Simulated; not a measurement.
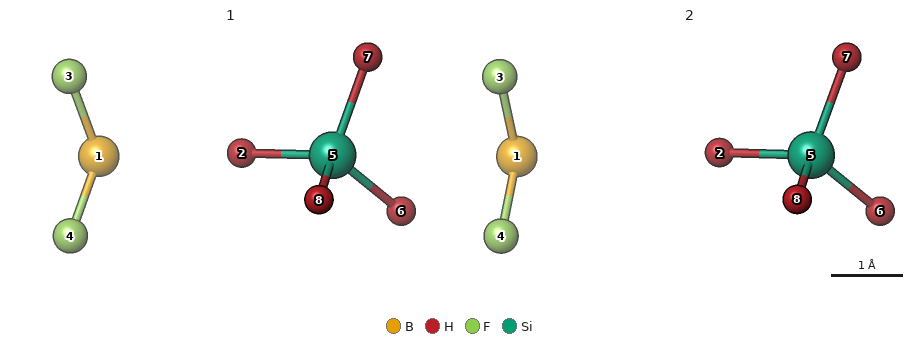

Two geometries of BSiH₄F₂ (multiplicity 2), drawn at one scale. One is the start of a relaxation, the other its converged end. A ball-and-stick model, seen at a tilt.

The calculation used UHF/def2-SVP. (collinear spin; force threshold 0.03 eV/Å; at most 50 steps)

### Which one is relaxed?

Structure 2 is the relaxed one. The run was meant to prepare an end point of a later path (reaction) calculation, from a guessed geometry; whether the relaxed structure still is that end point isn't judged here. After 7 geometry steps the energy has fallen by 1.30 kcal/mol. The largest force component goes from 0.28 to 0.019 eV/Å. B1 moves most after the best rigid fit: 0.64 Å. Largest moves by element: B 0.64 Å, F 0.44 Å, H 0.32 Å, Si 0.31 Å. Near-neighbour distances that change, for instance: H2–Si5 1.470 → 1.483 Å.

Limits of the set-up: the start holds two separate molecules, 2.4 Å apart at their closest, whose relative position is a soft coordinate and is computed without a dispersion correction; Hartree-Fock leaves out electron correlation.

Cost: the run behind this (8 atoms in its input) took 8.7 s on 2 threads of Arm Neoverse V1, with a peak memory of 0.18 GiB. The command was `dft run input.yaml --threads 2 --pin off --max-ram 3072MiB --backend cpu --events-out ev --progress --plain --runs-dir out`. The host was shared with other jobs. The program was a development build.
